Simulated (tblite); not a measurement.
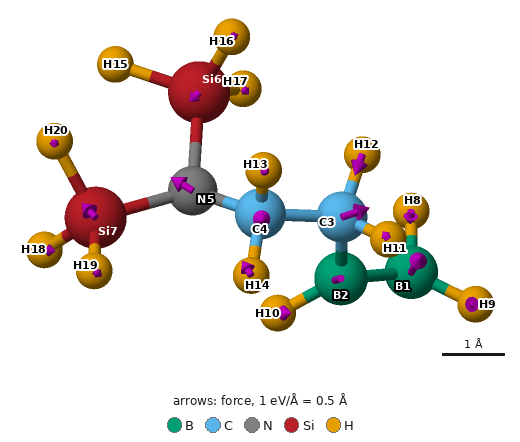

Starting geometry of C2H13B2NSi2 with the computed forces as purple arrows. Style: ball-and-stick. Shown at a tilt.

Theory: GFN2-xTB geometry optimisation, gas phase (tblite). 

### Is this structure relaxed? If not, where do the atoms go?

It isn't relaxed: the largest force vector, on B2, is 2.16 eV/Å. The final displacements have little in common with the starting forces (cosine between the two patterns 0.11). The atom that moves furthest after the best rigid fit is H18 (2.04 Å). Largest moves by element: H 2.04 Å, Si 0.96 Å, B 0.95 Å, N 0.59 Å, C 0.48 Å. Near-neighbour distances that change, for instance: B1–B2 1.679 → 1.622 Å, C3–C4 1.500 → 1.536 Å, N5–Si6 1.765 → 1.736 Å, C3–H12 1.120 → 1.093 Å. Bond angles that change, for instance: N5–Si7–H19 116.0° → 106.3°, Si6–N5–Si7 114.9° → 122.7°, B2–B1–H8 115.7° → 122.4°. Among other motions, groups turn about B2–C3 by about 40°. Over 220 geometry steps the energy falls by 18.2 kcal/mol. The run took 3 s on 1 thread of Arm Neoverse N1 (shared host).
